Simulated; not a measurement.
# LaP: how the settings move a single-point run

How sensitive is a single-point run of LaP to its settings? A reference run comes first, then six runs with altered input. The cell is built on a prototype (CsCl type) and needn't be the phase found in nature.

Program: an electronic-structure code. Level of theory: reference: DFT, PBEsol, plane waves, PAW. These are calculated values, not measurements.

2 further runs of the same task are left out: 1 for a known fault of the program, 1 that didn't finish.

### 1 The starting structure

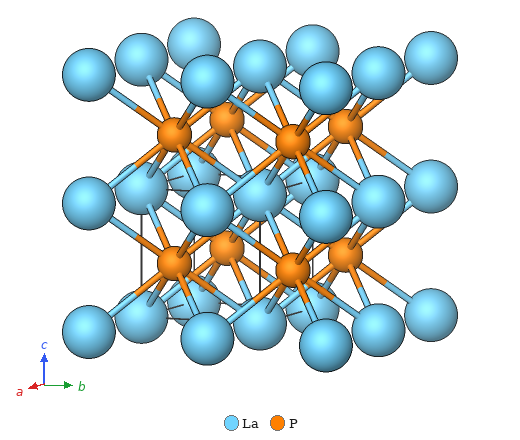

The starting structure, seen slightly off an axis (lanthanum blue, phosphorus orange). 2×2×2 cells are drawn. Atoms on the faces are drawn again on the opposite ones.

Coordinates:

```
CELL_PARAMETERS angstrom
3.64966 0.00000 0.00000
0.00000 3.64966 0.00000
0.00000 0.00000 3.64966
ATOMIC_POSITIONS crystal
La 0.00000 0.00000 0.00000
P 0.50000 0.50000 0.50000
```

### 2 Baseline

Input file input.yaml:

```yaml
crystal:
  lattice:
    - [3.6496601424, 0.0, 0.0]
    - [0.0, 3.6496601424, 0.0]
    - [0.0, 0.0, 3.6496601424]
  atoms:
    - { symbol: La, position: [0.0, 0.0, 0.0] }
    - { symbol: P, position: [0.5, 0.5, 0.5] }
kpoints:
  mp_grid: { grid: [6, 6, 6] }
hamiltonian:
  xc: pbesol
scf:
  occupations: { method: fermi_dirac, width: 0.02 }
  n_extra_bands: 4
output:
  forces: true
  stress: true
  eigenvalues: true
```

Launch:

```sh
dft run input.yaml --threads 4 --pin off --max-ram 3686MiB --backend cpu --events-out ev --progress --plain --runs-dir out
```

The program printed (excerpt; [...] marks lines left out):

```text
Warning: RAYON_NUM_THREADS=4 ignored (pool sized by the plan → 4); use --threads N
scf.n_extra_bands = 4 over 8 filled bands (N_el = 16.0): the run solves 12 bands
[...]
Pseudopotentials: kind: paw
Pseudopotential: La, paw, valence charge 11, recommended cutoff 420 eV (normal), La.paw
Pseudopotential: P, paw, valence charge 5, recommended cutoff 420 eV (normal), P.paw
Functional definition: PBEsol
[...]
Crystal: 2 atoms, lattice volume = 48.614 Å³
Basis set: ecut = 420 eV, 949 PW (Γ), exchange–correlation on 50×50×50 points (8 copies of the dense FFT grid, shifted against one another)
Bands: 12, of which v1, the nominal top of the filled ones, is band 8 counted from 1 (7 counted from 0)
Symmetry: 48 space group operations
Space group: Pm-3m (ITA 221), of the structure as read, at distance tolerance 3.6e-5 Å
k-points: 20 of 216
[...]
SCF iter   1: F=—  HF=-6903.750495 eV  |F-HF|=—  |Δ(HF+E_count)|=         —  Δρ=4.40e-3  dr2=6.09e-3  ethr=1.77e-3  ⟨swp⟩=5.1  Hψ=1300  notcnv=0
[...]
SCF iter   6: F=-6903.750066 eV  HF=-6903.750066 eV  |F-HF|=1.78e-8  |Δ(HF+E_count)|=   7.18e-8  Δρ=7.00e-6  dr2=2.65e-8  ethr=6.25e-10  ⟨swp⟩=6.3  Hψ=1253  notcnv=0
[...]
SCF converged after 6 iterations
Free energy (F): -6903.750066 eV
[...]
E sigma→0 (E₀):  -6903.748572 eV
Entropy (-TS):   -0.002989 eV (-1.494 meV/atom)
Fermi energy:    11.027319 eV
[...]
--- Forces (eV/Å), atoms counted from 1 ---
  atom   1  La    -0.00000000     0.00000000     0.00000000
  atom   2  P      0.00000000    -0.00000000     0.00000000
[...]
--- Stress (GPa, compression-positive) ---
       -3.781633      -0.000000       0.000000
       -0.000000      -3.781633       0.000000
        0.000000       0.000000      -3.781633
  P = ⅓ Tr σ = -3.7816 GPa (-37.816 kbar)
--- Band table (eV; the first three rows and the last of 20) ---
  k-point 0: bands = ["-21.4051", "-4.6917", "-4.6917", "-4.6917", "1.0444", "10.2874", "10.2874", "11.2893", "11.2893", "11.2893", "13.3557", "13.3557"]
[...]
```

It took 1.4 s on 4 threads of an x86-64 CPU, shared host; peak memory 0.34 GiB.

### 3 Changing settings: dr2_threshold 1.0e-12

input.yaml: that of step 2 with these lines changed.

```diff
@@ -15,2 +15,4 @@
   n_extra_bands: 4
+  convergence: { dr2_threshold: 1.0e-12 }
+  max_iter: 51
 output:
```

Launch:

```sh
dft run input.yaml --threads 4 --pin off --max-ram 3686MiB --backend cpu --events-out ev --progress --plain --runs-dir out
```

The program printed (excerpt; [...] marks lines left out):

```text
Warning: RAYON_NUM_THREADS=4 ignored (pool sized by the plan → 4); use --threads N
scf.n_extra_bands = 4 over 8 filled bands (N_el = 16.0): the run solves 12 bands
[...]
Pseudopotentials: kind: paw
Pseudopotential: La, paw, valence charge 11, recommended cutoff 420 eV (normal), La.paw
Pseudopotential: P, paw, valence charge 5, recommended cutoff 420 eV (normal), P.paw
Functional definition: PBEsol
[...]
Crystal: 2 atoms, lattice volume = 48.614 Å³
Basis set: ecut = 420 eV, 949 PW (Γ), exchange–correlation on 50×50×50 points (8 copies of the dense FFT grid, shifted against one another)
Bands: 12, of which v1, the nominal top of the filled ones, is band 8 counted from 1 (7 counted from 0)
Symmetry: 48 space group operations
Space group: Pm-3m (ITA 221), of the structure as read, at distance tolerance 3.6e-5 Å
k-points: 20 of 216
[...]
SCF iter   1: F=—  HF=-6903.750495 eV  |F-HF|=—  |Δ(HF+E_count)|=         —  Δρ=4.40e-3  dr2=6.09e-3  ethr=1.77e-3  ⟨swp⟩=5.1  Hψ=1300  notcnv=0
[...]
SCF iter   9: F=-6903.750066 eV  HF=-6903.750066 eV  |F-HF|=9.09e-13  |Δ(HF+E_count)|=  9.09e-13  Δρ=3.16e-8  dr2=2.50e-13  ethr=1.00e-12  ⟨swp⟩=6.5  Hψ=1285  notcnv=0
[...]
SCF converged after 9 iterations
Free energy (F): -6903.750066 eV
[...]
E sigma→0 (E₀):  -6903.748572 eV
Entropy (-TS):   -0.002989 eV (-1.494 meV/atom)
Fermi energy:    11.027294 eV
[...]
--- Forces (eV/Å), atoms counted from 1 ---
  atom   1  La    -0.00000000     0.00000000     0.00000000
  atom   2  P      0.00000000    -0.00000000    -0.00000000
[...]
--- Stress (GPa, compression-positive) ---
       -3.781597       0.000000       0.000000
        0.000000      -3.781597       0.000000
        0.000000       0.000000      -3.781597
  P = ⅓ Tr σ = -3.7816 GPa (-37.816 kbar)
--- Band table (eV; the first three rows and the last of 20) ---
  k-point 0: bands = ["-21.4052", "-4.6918", "-4.6918", "-4.6918", "1.0444", "10.2874", "10.2874", "11.2892", "11.2892", "11.2892", "13.3554", "13.3554"]
[...]
```

It took 1.6 s on 4 threads of an x86-64 CPU, shared host; peak memory 0.35 GiB.

The changed convergence setting doesn't alter the result here (within 0.5 meV/atom). Cost: 9 SCF cycles against 6.

### 4 Changed: occupations.width 0.05

input.yaml: that of step 2 with these lines changed.

```diff
@@ -13,3 +13,3 @@
 scf:
-  occupations: { method: fermi_dirac, width: 0.02 }
+  occupations: { method: fermi_dirac, width: 0.05 }
   n_extra_bands: 4
```

Launch:

```sh
dft run input.yaml --threads 4 --pin off --max-ram 3686MiB --backend cpu --events-out ev --progress --plain --runs-dir out
```

The program printed (excerpt; [...] marks lines left out):

```text
Warning: RAYON_NUM_THREADS=4 ignored (pool sized by the plan → 4); use --threads N
scf.n_extra_bands = 4 over 8 filled bands (N_el = 16.0): the run solves 12 bands
[...]
Pseudopotentials: kind: paw
Pseudopotential: La, paw, valence charge 11, recommended cutoff 420 eV (normal), La.paw
Pseudopotential: P, paw, valence charge 5, recommended cutoff 420 eV (normal), P.paw
Functional definition: PBEsol
[...]
Crystal: 2 atoms, lattice volume = 48.614 Å³
Basis set: ecut = 420 eV, 949 PW (Γ), exchange–correlation on 50×50×50 points (8 copies of the dense FFT grid, shifted against one another)
Bands: 12, of which v1, the nominal top of the filled ones, is band 8 counted from 1 (7 counted from 0)
Symmetry: 48 space group operations
Space group: Pm-3m (ITA 221), of the structure as read, at distance tolerance 3.6e-5 Å
k-points: 20 of 216
[...]
SCF iter   1: F=—  HF=-6903.756143 eV  |F-HF|=—  |Δ(HF+E_count)|=         —  Δρ=4.39e-3  dr2=6.04e-3  ethr=1.77e-3  ⟨swp⟩=4.7  Hψ=1275  notcnv=0
[...]
SCF iter   6: F=-6903.755516 eV  HF=-6903.755516 eV  |F-HF|=1.15e-8  |Δ(HF+E_count)|=   4.06e-8  Δρ=5.47e-6  dr2=1.72e-8  ethr=6.25e-10  ⟨swp⟩=6.5  Hψ=1285  notcnv=0
[...]
SCF converged after 6 iterations
Free energy (F): -6903.755516 eV
[...]
E sigma→0 (E₀):  -6903.750020 eV
Entropy (-TS):   -0.010993 eV (-5.496 meV/atom)
Fermi energy:    11.060353 eV
[...]
--- Forces (eV/Å), atoms counted from 1 ---
  atom   1  La    -0.00000000     0.00000000     0.00000000
  atom   2  P      0.00000000     0.00000000    -0.00000000
[...]
--- Stress (GPa, compression-positive) ---
       -3.742803      -0.000000       0.000000
       -0.000000      -3.742803       0.000000
        0.000000       0.000000      -3.742803
  P = ⅓ Tr σ = -3.7428 GPa (-37.428 kbar)
--- Band table (eV; the first three rows and the last of 20) ---
  k-point 0: bands = ["-21.4050", "-4.6916", "-4.6916", "-4.6916", "1.0444", "10.2873", "10.2873", "11.2894", "11.2894", "11.2894", "13.3561", "13.3561"]
[...]
```

Wall time 1.4 s (4 threads of an x86-64 CPU, shared host); peak memory 0.34 GiB.

Changing the smearing moves the energy by -0.7 meV/atom (σ→0 values).

### 5 Variant: xc_grid 3

input.yaml: that of step 2 with these lines changed.

```diff
@@ -19 +19,3 @@
   eigenvalues: true
+basis:
+  xc_grid: 3
```

Launch:

```sh
dft run input.yaml --threads 4 --pin off --max-ram 3686MiB --backend cpu --events-out ev --progress --plain --runs-dir out
```

The program printed (excerpt; [...] marks lines left out):

```text
Warning: RAYON_NUM_THREADS=4 ignored (pool sized by the plan → 4); use --threads N
scf.n_extra_bands = 4 over 8 filled bands (N_el = 16.0): the run solves 12 bands
[...]
Pseudopotentials: kind: paw
Pseudopotential: La, paw, valence charge 11, recommended cutoff 420 eV (normal), La.paw
Pseudopotential: P, paw, valence charge 5, recommended cutoff 420 eV (normal), P.paw
Functional definition: PBEsol
[...]
Crystal: 2 atoms, lattice volume = 48.614 Å³
Basis set: ecut = 420 eV, 949 PW (Γ), exchange–correlation on 75×75×75 points (27 copies of the dense FFT grid, shifted against one another)
Bands: 12, of which v1, the nominal top of the filled ones, is band 8 counted from 1 (7 counted from 0)
Symmetry: 48 space group operations
Space group: Pm-3m (ITA 221), of the structure as read, at distance tolerance 3.6e-5 Å
k-points: 20 of 216
[...]
SCF iter   1: F=—  HF=-6903.750503 eV  |F-HF|=—  |Δ(HF+E_count)|=         —  Δρ=4.40e-3  dr2=6.09e-3  ethr=1.77e-3  ⟨swp⟩=5.1  Hψ=1300  notcnv=0
[...]
SCF iter   6: F=-6903.750067 eV  HF=-6903.750067 eV  |F-HF|=1.79e-8  |Δ(HF+E_count)|=   6.91e-8  Δρ=7.03e-6  dr2=2.67e-8  ethr=6.25e-10  ⟨swp⟩=6.5  Hψ=1240  notcnv=0
[...]
SCF converged after 6 iterations
Free energy (F): -6903.750067 eV
[...]
E sigma→0 (E₀):  -6903.748572 eV
Entropy (-TS):   -0.002989 eV (-1.494 meV/atom)
Fermi energy:    11.027321 eV
[...]
--- Forces (eV/Å), atoms counted from 1 ---
  atom   1  La    -0.00000000    -0.00000000    -0.00000000
  atom   2  P      0.00000000    -0.00000000    -0.00000000
[...]
--- Stress (GPa, compression-positive) ---
       -3.781637       0.000000       0.000000
        0.000000      -3.781637       0.000000
        0.000000       0.000000      -3.781637
  P = ⅓ Tr σ = -3.7816 GPa (-37.816 kbar)
--- Band table (eV; the first three rows and the last of 20) ---
  k-point 0: bands = ["-21.4051", "-4.6917", "-4.6917", "-4.6917", "1.0444", "10.2874", "10.2874", "11.2893", "11.2893", "11.2893", "13.3557", "13.3557"]
[...]
```

It took 1.6 s on 4 threads of an x86-64 CPU, shared host; peak memory 0.36 GiB.

Changing the numerical grids leaves the energy as it was (0.0 meV/atom).

### 6 A run with other settings

input.yaml: that of step 2 with these lines changed.

```diff
@@ -13,3 +13,3 @@
 scf:
-  occupations: { method: fermi_dirac, width: 0.02 }
+  occupations: { method: fixed }
   n_extra_bands: 4
```

Launch:

```sh
dft run input.yaml --threads 4 --pin off --max-ram 3686MiB --backend cpu --events-out ev --progress --plain --runs-dir out
```

The program printed (excerpt; [...] marks lines left out):

```text
Warning: RAYON_NUM_THREADS=4 ignored (pool sized by the plan → 4); use --threads N
scf.n_extra_bands = 4 over 8 filled bands (N_el = 16.0): the run solves 12 bands
[...]
Pseudopotentials: kind: paw
Pseudopotential: La, paw, valence charge 11, recommended cutoff 420 eV (normal), La.paw
Pseudopotential: P, paw, valence charge 5, recommended cutoff 420 eV (normal), P.paw
Functional definition: PBEsol
[...]
Crystal: 2 atoms, lattice volume = 48.614 Å³
Basis set: ecut = 420 eV, 949 PW (Γ), exchange–correlation on 50×50×50 points (8 copies of the dense FFT grid, shifted against one another)
Bands: 12, of which v1, the nominal top of the filled ones, is band 8 counted from 1 (7 counted from 0)
Symmetry: 48 space group operations
Space group: Pm-3m (ITA 221), of the structure as read, at distance tolerance 3.6e-5 Å
k-points: 20 of 216
[...]
SCF iter   1: F=—  HF=-6903.740355 eV  |F-HF|=—  |Δ(HF+E_count)|=         —  Δρ=4.95e-3  dr2=8.89e-3  ethr=1.77e-3  ⟨swp⟩=3.8  Hψ=1133  notcnv=0  defer=17
[...]
SCF iter   6: F=-6903.739066 eV  HF=-6903.739066 eV  |F-HF|=2.92e-8  |Δ(HF+E_count)|=   2.56e-8  Δρ=6.16e-6  dr2=3.42e-8  ethr=6.25e-10  ⟨swp⟩=9.9  Hψ=1606  notcnv=0
WARN: a fill by count may have filled part of one level: at k-index 0 the highest filled band, 11.300651 eV, and the lowest empty band, 11.300651 eV, stand 8.882e-15 eV apart, within the solve's uncertainty, 3.162e-4 eV. If they are one level, whatever splits it, however little, can move [...]
SCF converged after 6 iterations
Free energy (F): -6903.739066 eV
[...]
E sigma→0 (E₀):  -6903.739066 eV
Fermi energy:    11.300651 eV
[...]
--- Forces (eV/Å), atoms counted from 1 ---
  atom   1  La     0.00000000    -0.00000000    -0.00000000
  atom   2  P      0.00000000     0.00000000    -0.00000000
[...]
--- Stress (GPa, compression-positive) ---
       -3.543464      -0.000000       0.000000
        0.000000      -3.543464       0.000000
        0.000000      -0.000000      -3.543464
  P = ⅓ Tr σ = -3.5435 GPa (-35.435 kbar)
--- Band table (eV; the first three rows and the last of 20) ---
  k-point 0: bands = ["-21.4129", "-4.7001", "-4.7001", "-4.7001", "1.0597", "10.2841", "10.2841", "11.3007", "11.3007", "11.3007", "13.3556", "13.3556"]
[...]
```

Wall time 1.7 s (4 threads of an x86-64 CPU, shared host); peak memory 0.34 GiB.

### 7 A look at that input

The program finished normally, with warnings (band overlap at count, metallic iterate, unresolved pair at count). Its log warns: «a fill by count may have filled part of one level: at k-index 0 the highest filled band, 11.300651 eV, and the lowest empty band, 11.300651 eV, stand 8.882e-15 eV apart ...»

In the input, scf.occupations.method is fixed; scf.occupations.width is missing. The risk: fixed occupations where they can't hold. It still converged here, which does not make the setting sound.

The way back: set scf.occupations.method to fermi_dirac and scf.occupations.width to 0.02.

Changing the smearing moves the energy by +4.8 meV/atom (σ→0 values).

### 8 Changing settings: occupations.method cold, occupations.width 0.2

input.yaml: that of step 2 with these lines changed.

```diff
@@ -13,3 +13,3 @@
 scf:
-  occupations: { method: fermi_dirac, width: 0.02 }
+  occupations: { method: cold, width: 0.2 }
   n_extra_bands: 4
```

Launch:

```sh
dft run input.yaml --threads 4 --pin off --max-ram 3686MiB --backend cpu --events-out ev --progress --plain --runs-dir out
```

The program printed (excerpt; [...] marks lines left out):

```text
Warning: RAYON_NUM_THREADS=4 ignored (pool sized by the plan → 4); use --threads N
scf.n_extra_bands = 4 over 8 filled bands (N_el = 16.0): the run solves 12 bands
[...]
Pseudopotentials: kind: paw
Pseudopotential: La, paw, valence charge 11, recommended cutoff 420 eV (normal), La.paw
Pseudopotential: P, paw, valence charge 5, recommended cutoff 420 eV (normal), P.paw
Functional definition: PBEsol
[...]
Crystal: 2 atoms, lattice volume = 48.614 Å³
Basis set: ecut = 420 eV, 949 PW (Γ), exchange–correlation on 50×50×50 points (8 copies of the dense FFT grid, shifted against one another)
Bands: 12, of which v1, the nominal top of the filled ones, is band 8 counted from 1 (7 counted from 0)
Symmetry: 48 space group operations
Space group: Pm-3m (ITA 221), of the structure as read, at distance tolerance 3.6e-5 Å
k-points: 20 of 216
[...]
SCF converged after 7 iterations
Stability not checked: this state was not tested for a lower state beside it, because cold or Methfessel-Paxton smearing, or corrected tetrahedra, fill the levels in a way that the test cannot read (fill_not_monotonic; see scf.lower_state_search)
Free energy (F): -6903.747117 eV
[...]
E sigma→0 (E₀):  -6903.747300 eV
Entropy (-TS):   0.000548 eV (0.274 meV/atom)
Fermi energy:    11.076681 eV
[...]
--- Forces (eV/Å), atoms counted from 1 ---
  atom   1  La    -0.00000000     0.00000000    -0.00000000
  atom   2  P      0.00000000     0.00000000     0.00000000
[...]
--- Stress (GPa, compression-positive) ---
       -3.727647       0.000000       0.000000
        0.000000      -3.727647       0.000000
        0.000000       0.000000      -3.727647
  P = ⅓ Tr σ = -3.7276 GPa (-37.276 kbar)
--- Band table (eV; the first three rows and the last of 20) ---
  k-point 0: bands = ["-21.4068", "-4.6932", "-4.6932", "-4.6932", "1.0452", "10.2869", "10.2869", "11.2896", "11.2896", "11.2896", "13.3538", "13.3538"]
[...]
```

It took 1.6 s on 4 threads of an x86-64 CPU, shared host; peak memory 0.34 GiB.

Changing the smearing moves the energy by +0.6 meV/atom (σ→0 values). Cost: 7 SCF cycles against 6.

### 9 Variant: ecutwfc 600

input.yaml: that of step 2 with these lines changed.

```diff
@@ -19 +19,3 @@
   eigenvalues: true
+basis:
+  ecutwfc: 600
```

Launch:

```sh
dft run input.yaml --threads 4 --pin off --max-ram 3686MiB --backend cpu --events-out ev --progress --plain --runs-dir out
```

The program printed (excerpt; [...] marks lines left out):

```text
Warning: RAYON_NUM_THREADS=4 ignored (pool sized by the plan → 4); use --threads N
scf.n_extra_bands = 4 over 8 filled bands (N_el = 16.0): the run solves 12 bands
[...]
Pseudopotentials: kind: paw
Pseudopotential: La, paw, valence charge 11, recommended cutoff 420 eV (normal), La.paw
Pseudopotential: P, paw, valence charge 5, recommended cutoff 420 eV (normal), P.paw
Functional definition: PBEsol
[...]
Crystal: 2 atoms, lattice volume = 48.614 Å³
Basis set: ecut = 600 eV, 1647 PW (Γ), exchange–correlation on 60×60×60 points (8 copies of the dense FFT grid, shifted against one another)
Bands: 12, of which v1, the nominal top of the filled ones, is band 8 counted from 1 (7 counted from 0)
Symmetry: 48 space group operations
Space group: Pm-3m (ITA 221), of the structure as read, at distance tolerance 3.6e-5 Å
k-points: 20 of 216
[...]
SCF iter   1: F=—  HF=-6903.751129 eV  |F-HF|=—  |Δ(HF+E_count)|=         —  Δρ=4.40e-3  dr2=6.07e-3  ethr=1.77e-3  ⟨swp⟩=5.2  Hψ=1308  notcnv=0
[...]
SCF iter   6: F=-6903.750879 eV  HF=-6903.750879 eV  |F-HF|=1.92e-8  |Δ(HF+E_count)|=   1.06e-7  Δρ=6.47e-6  dr2=2.58e-8  ethr=6.25e-10  ⟨swp⟩=6.4  Hψ=1269  notcnv=0
[...]
SCF converged after 6 iterations
Free energy (F): -6903.750879 eV
[...]
E sigma→0 (E₀):  -6903.749384 eV
Entropy (-TS):   -0.002990 eV (-1.495 meV/atom)
Fermi energy:    11.027190 eV
[...]
--- Forces (eV/Å), atoms counted from 1 ---
  atom   1  La    -0.00000000    -0.00000000     0.00000000
  atom   2  P      0.00000000     0.00000000     0.00000000
[...]
--- Stress (GPa, compression-positive) ---
       -3.785218      -0.000000       0.000000
       -0.000000      -3.785218       0.000000
        0.000000       0.000000      -3.785218
  P = ⅓ Tr σ = -3.7852 GPa (-37.852 kbar)
--- Band table (eV; the first three rows and the last of 20) ---
  k-point 0: bands = ["-21.4050", "-4.6916", "-4.6916", "-4.6916", "1.0442", "10.2873", "10.2873", "11.2891", "11.2891", "11.2891", "13.3554", "13.3554"]
[...]
```

It took 1.7 s on 4 threads of an x86-64 CPU, shared host; peak memory 0.38 GiB.

Changing the cutoff hardly moves the energy: -0.4 meV/atom.

### 10 Comparison

| run | ending | energy change | pressure (GPa) | gap (eV) | force (eV/Å) | cycles | time |
| --- | --- | --- | --- | --- | --- | --- | --- |
| reference | converged | 0 | -3.8 | 0.00 | 0.00 | 6 | 1.4 s |
| 1: dr2_threshold 1.0e-12 | converged | 0.0 meV/atom | -3.8 | 0.00 | 0.00 | 9 | 1.6 s |
| 2: occupations.width 0.05 | converged | -0.7 meV/atom (σ→0) | -3.7 | 0.00 | 0.00 | 6 | 1.4 s |
| 3: xc_grid 3 | converged | 0.0 meV/atom | -3.8 | 0.00 | 0.00 | 6 | 1.6 s |
| 4: occupations.method fixed, width left out | converged | +4.8 meV/atom (σ→0) | -3.5 | 0.00 | 0.00 | 6 | 1.7 s |
| 5: occupations.method cold, occupations.width 0.2 | converged | +0.6 meV/atom (σ→0) | -3.7 | 0.00 | 0.00 | 7 | 1.6 s |
| 6: ecutwfc 600 | converged | -0.4 meV/atom | -3.8 | 0.00 | 0.00 | 6 | 1.7 s |

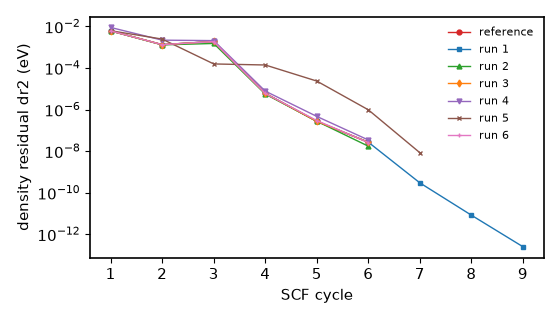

Residual by cycle in the longest SCF loop of each run; runs are numbered as in the table.

What this shows: Run 4 forced a fixed filling on bands that overlap, as the log warns, so it is not on the ground state.
